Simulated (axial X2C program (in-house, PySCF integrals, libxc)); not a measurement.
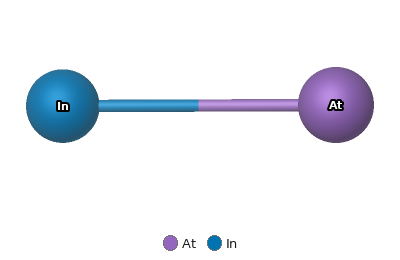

Fig. 1: The molecule at the reference distance of 2.879 Å.

## Run report: AtIn, relativistic diatomic calculation

- system: AtIn. The reference is closed-shell AtIn; the roots are vertical excitation energies. The distance is the PBE0 minimum at charge 0.
- method: EOM-EE-CCSD, two-component X2C with atomic mean-field Coulomb and Gaunt terms, At dyall-acv3z, In dyall-acv3z (cores contracted) (axial X2C program (in-house, PySCF integrals, libxc))

## The input
```
{"zs": [85, 49], "q": 0, "bas": ["dyall-acv3z", "dyall-acv3z"], "r0": 2.89, "eom": "ee", "thr": -1.0, "nmax": 88}
```

The line is the task of a batch: nuclear charges, charge, bases, a first guess of the distance and further settings. This report covers the levels named above. The log is that of the reference distance 2.879 Å.

The run was one of a batch that the task file lists, launched with:
```bash
python <driver script> task.json out
```

## Log
```
two-component X2C + atomic mean field  HF
basis functions 309  fitting functions 1655  grid points 5804
iter        total energy     max residual
   1     -28754.040835492     1.42e+01
   2     -28754.331287556     9.33e-02
   3     -28754.332456975     5.82e-02
   4     -28754.332624866     4.94e-03
   5     -28754.332656657     3.11e-03
   6     -28754.332659636     4.77e-04
   7     -28754.332660260     3.36e-04
   8     -28754.332660344     1.54e-04
   9     -28754.332660358     1.29e-05
  10     -28754.332660360     2.07e-05
  11     -28754.332660361     7.60e-06
  12     -28754.332660361     2.74e-06
  13     -28754.332660361     1.63e-06
converged
one-electron -40825.76981462  Coulomb 11905.66549094  exact exchange -573.53322287  xc functional 0.00000000  nuclear repulsion 765.55160941  atomic mean-field constant -26.24672322
correlated 10  virtual 358  natural virtual 88  E(MP2) -0.169527610  MP2 remainder -0.021590909
iter   CCSD correlation   residual
   1     -0.162635589   1.22e-01
   2     -0.168714099   4.75e-02
   3     -0.169352376   1.52e-02
   4     -0.169352527   5.21e-03
   5     -0.169369186   1.50e-03
   6     -0.169366658   7.02e-04
   7     -0.169366309   2.87e-04
   8     -0.169367964   1.07e-04
   9     -0.169367565   4.69e-05
  10     -0.169367550   2.47e-05
  11     -0.169367367   1.18e-05
  12     -0.169367349   4.81e-06
(T) -0.006469977807225426  T1 0.0195  D1 0.0292  max T2 0.037
EOM-EE-CCSD roots
2*Omega      energy/Eh   energy/eV  one-particle weight
    0       0.09666935      2.6305      0.955
    0       0.09880071      2.6885      0.954
    0       0.13599793      3.7007      0.915
    0       0.14886271      4.0508      0.904
    0       0.15448400      4.2037      0.951
    2       0.10073503      2.7411      0.954
    2       0.12527857      3.4090      0.924
    2       0.13038076      3.5478      0.912
    2       0.15486679      4.2141      0.950
    4       0.10651015      2.8983      0.954
    4       0.13166435      3.5828      0.907
    4       0.17482843      4.7573      0.929
    6       0.13694298      3.7264      0.915
```

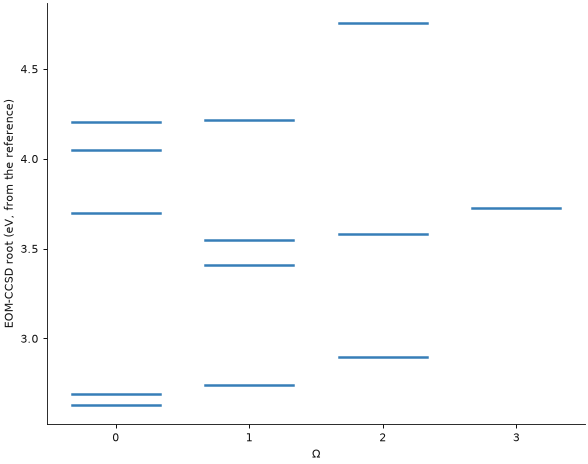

Fig. 2: EOM-CCSD roots by Ω at 2.88 Å. The lowest has Ω = 0 and lies at 2.631 eV, with one-particle weight 0.96.

## Key numbers

- outcome: converged
- HF energy of the reference AtIn: −28754.33266 hartree
- MP2 energy of the reference AtIn: −28754.50219 hartree
- CCSD energy of the reference AtIn (with the MP2 share of the virtual spinors left out of the coupled-cluster step): −28754.52362 hartree
- CCSD(T) energy of the reference AtIn: −28754.53009 hartree
- T1 diagnostic (spinor form; for a closed shell √2 times the usual value): 0.019
- hardware: 1 thread of Intel Xeon (Granite Rapids), 192 GiB of memory available, shared host
- wall time: 29 s
- peak memory: 0.88 GiB
